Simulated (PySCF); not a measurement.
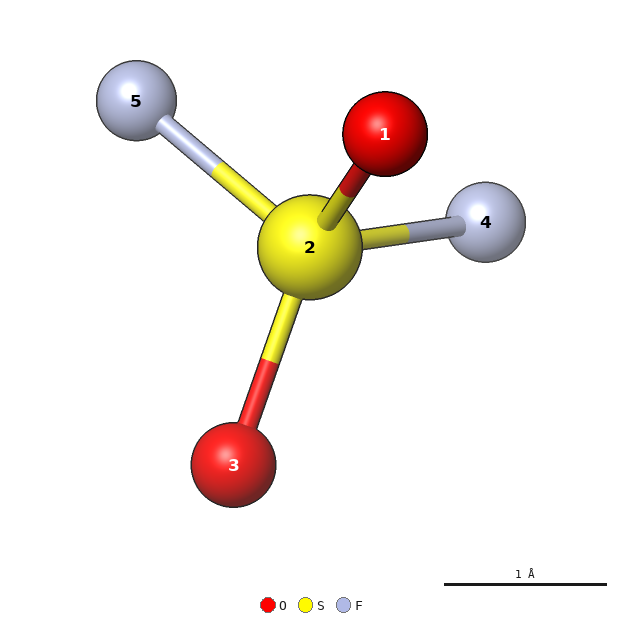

Orthographic view. Depth is shown by fading: the farther an atom, the more it takes the colour of the background. The geometry was computed by an optimisation with PBE0-D3(BJ)/def2-SVP. No frequency run is at hand to confirm it as a minimum.

Give the geometry as a Z-matrix, atoms in numerical order, with these reference atoms: 2 to 1; 3 to 2, 1; 4 to 2, 1, 3; 5 to 2, 1, 4.

```
O  
S    1   1.424
O    2   1.424   1   125.9
F    2   1.576   1   107.9   3  -129.2
F    2   1.576   1   108.0   4  -101.4
```

The PBE0-D3(BJ)/def2-SVP geometry optimisation behind this (5 atoms in its input) took 7.8 s (wall time) on one thread (processor not recorded).
